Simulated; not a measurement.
**Single-point calculation, with input and output: ErTlS₂ (part 1 of 3)**

The run: single-point calculation of ErTlS₂ (R-3m, 4 atoms in the cell). Method and program: DFT r2SCAN+U, scalar-relativistic, plane waves, PAW, Ueff = 4 eV on Er atom 2 f.

The structure was built on a prototype by a generator; it need not be a known phase. The run did not end well. It belongs to a series of runs on one base structure; here: random orbitals: random, fewer filling.

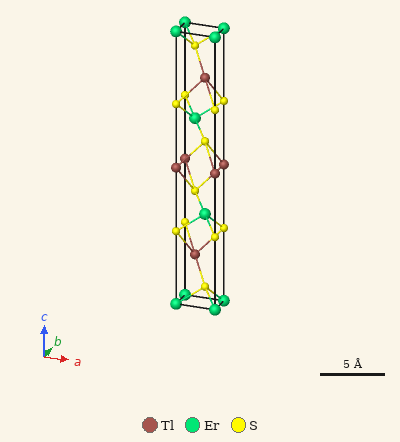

*The structure as given in the input (ball-and-stick view of the cell 3 times as large as that of the calculation, set on its symmetry axes, seen slightly off an axis).*

Outcome:

| quantity | value |
| --- | --- |
| outcome | stopped at the time limit |
| space group (tolerance 0.01 Å) | R-3m (166) |
| hardware | 4 threads of Arm Neoverse V1, 24 GiB of memory available, shared host |
| wall time | 3.3 min (CPU time 13 min) |
| peak memory | 1.3 GiB |

The run was cut off by its time limit, so the output is incomplete. The program warns: the occupation matrices lower the symmetry.

Input:
```yaml
crystal:
  lattice:
    - [2.00677774, 1.15861367, 7.28536899]
    - [-2.00677774, 1.15861367, 7.28536899]
    - [0.0, -2.31722734, 7.28536899]
  atoms:
    - { symbol: Tl, position: [0.5, 0.5, 0.5] }
    - { symbol: Er, position: [0.0, 0.0, 0.0], spin: 4.0 }
    - { symbol: S, position: [0.2667, 0.2667, 0.2667] }
    - { symbol: S, position: [0.7333, 0.7333, 0.7333] }
basis:
  ecutwfc: 500
  ecutrho_ratio: 4
kpoints:
  mp_grid: { grid: [6, 6, 6] }
hamiltonian:
  xc: r2scan
  hubbard:
    sites:
      - { site: 1, l: f, u_eff: 4.0, starting_ns: [{ spin: up, occupation_matrix: s1up }, { spin: down, occupation_matrix: s1down }] }
    occupation_matrices:
      s1up:
        matrix:
          - [0.97, 0.0, 0.0, 0.0, 0.0, 0.0, 0.0]
          - [0.0, 0.97, 0.0, 0.0, 0.0, 0.0, 0.0]
          - [0.0, 0.0, 0.97, 0.0, 0.0, 0.0, 0.0]
          - [0.0, 0.0, 0.0, 0.97, 0.0, 0.0, 0.0]
          - [0.0, 0.0, 0.0, 0.0, 0.97, 0.0, 0.0]
          - [0.0, 0.0, 0.0, 0.0, 0.0, 0.97, 0.0]
          - [0.0, 0.0, 0.0, 0.0, 0.0, 0.0, 0.97]
      s1down:
        matrix:
          - [0.2104, -0.0209, 0.00448, -0.06117, 0.34851, 0.00156, 0.13771]
          - [-0.0209, 0.50886, 0.11252, 0.39232, 0.03384, 0.23576, 0.0412]
          - [0.00448, 0.11252, 0.46687, 0.01171, 0.17959, 0.03578, -0.42247]
          - [-0.06117, 0.39232, 0.01171, 0.35913, -0.08294, 0.18993, 0.08012]
          - [0.34851, 0.03384, 0.17959, -0.08294, 0.72549, 0.03081, 0.09904]
          - [0.00156, 0.23576, 0.03578, 0.18993, 0.03081, 0.13527, 0.04832]
          - [0.13771, 0.0412, -0.42247, 0.08012, 0.09904, 0.04832, 0.58399]
    ns_hold: until_converged
scf:
  occupations: { method: gaussian, width: 0.05 }
  lower_state_search: "off"
  max_iter: 150
output:
  forces: true
  stress: true
  eigenvalues: true
  populations: true
  hubbard: { sites: [{ site: 1, l: f }] }
magnetization:
  spin_polarized: true
```

Command:
```bash
dft run input.yaml --threads 4 --pin off --max-ram 6144MiB --backend cpu --events-out ev --progress --plain --runs-dir out
```

Output:
```
Warning: crystal.symmetry: narrowed to the stabiliser of the occupation matrices — unitary ops 12 → 2; lowered by the specified shell (site 1, l: f); largest admitted image defect 4.4e-16, smallest excluded 6.0e-1 — at a splitting's scale: the group the occupation matrices' own texture admits
basis.fft_grid_basis auto: the FFT boxes are laid along the combinations [[1, 0, -1], [0, 1, -1], [0, 0, 1]] of the cell's own vectors, 4.014, 4.014 and 7.645 Å long. The dense box has 30×30×60 points. Along the cell's own vectors, as sized, it would have 60×60×60, 4.00 times as many. Of the 12 symmetry operations that the crystal satisfies within crystal.symmetry.tolerance (time reversal apart; of a slab, those that keep its plane) the dense box along the cell's own vectors carries 12, and the one as laid loses 8 of those. basis.fft_grid_basis: typed keeps the cell's own vectors: state it where this run's energies or levels are differenced outside the engine with another run's, or held beside a run that keeps those vectors.
Tl: projections on atomic orbitals take those of the free atom [Xe 4f14] 5d10 6s2 6p1, of charge +0.00 (hamiltonian.pseudopotentials.projection_atoms); the dataset's partial waves leave at most 3.0e-5 of an orbital's norm unspanned inside its sphere
Er: projections on atomic orbitals take those of the free atom [Kr 4d10] 4f12 5s2 5p6 5d0 6s2, of charge +0.00 (hamiltonian.pseudopotentials.projection_atoms); the dataset's partial waves leave at most 1.3e-4 of an orbital's norm unspanned inside its sphere
S: projections on atomic orbitals take those of the free atom [Ne] 3s2 3p4, of charge +0.00 (hamiltonian.pseudopotentials.projection_atoms); the dataset's partial waves leave at most 1.6e-7 of an orbital's norm unspanned inside its sphere
Engine: dft, aarch64-unknown-linux-gnu
Pseudopotentials: kind: paw
Pseudopotential: Tl, paw, valence charge 13, recommended cutoff 500 eV (meta_gga), Tl.paw
Pseudopotential: Er, paw, valence charge 22, recommended cutoff 500 eV (meta_gga), Er.paw
Pseudopotential: S, paw, valence charge 6, recommended cutoff 500 eV (meta_gga), S.paw
Functional definition: r2SCAN
  parameter k0 = 0.174
  parameter k1 = 0.065
  parameter a1 = 4.9479
  exchange = r2scan_x(k0 = k0, k1 = k1, a1 = a1)
  correlation = r2scan_c
Crystal: 4 atoms, lattice volume = 101.634 Å³
Basis set: ecut = 500 eV, 2607 PW (Γ), FFT grids on a1−a3, a2−a3, a3, exchange–correlation on 120×120×240 points (64 copies of the dense FFT grid, shifted against one another)
Bands: 31, of which v1, the nominal top of the filled ones, is band 24 counted from 1 (23 counted from 0)
Symmetry: 2 space group operations
k-points: 112 of 216
Non-local potential: Tl, projectors of the file, l = 0: 2, l = 1: 2, l = 2: 2, l = 3: 1
Non-local potential: Er, projectors of the file, l = 0: 3, l = 1: 2, l = 2: 2, l = 3: 3
Non-local potential: S, projectors of the file, l = 0: 2, l = 1: 2, l = 2: 2
PAW form: soft (Blöchl's): semilocal exchange-correlation on the pseudo side does not see the compensation charge
PAW frozen core: Tl, regenerated for the run's functional (the file was generated under x = pbe(κ = 0.804, μ = 0.2195149727645171), c = pbe(β = 0.06672455060314922))
PAW frozen core: Er, regenerated for the run's functional (the file was generated under x = pbe(κ = 0.804, μ = 0.2195149727645171), c = pbe(β = 0.06672455060314922))
PAW frozen core: S, regenerated for the run's functional (the file was generated under x = pbe(κ = 0.804, μ = 0.2195149727645171), c = pbe(β = 0.06672455060314922))
PAW one-centre angular grid: Tl, 590 points (default); XC on 160 Gauss nodes
PAW one-centre angular grid: Er, 2702 points (default); XC on 160 Gauss nodes
PAW one-centre angular grid: S, 302 points (default); XC on 160 Gauss nodes
Initial density: superposition of atomic densities (chi_scale 0.1, normalization cell, long waves kept (reshape's long-wave potential 0.03 eV rms))
Starting moments: Σ|m| = 4 μB on 1 of 4 sites
Initial wavefunctions: pseudopotential atomic-orbital guess
Functional: x = r2scan, c = r2scan; τ floored in thin density (d = 2e-4 eV/Å³)
```
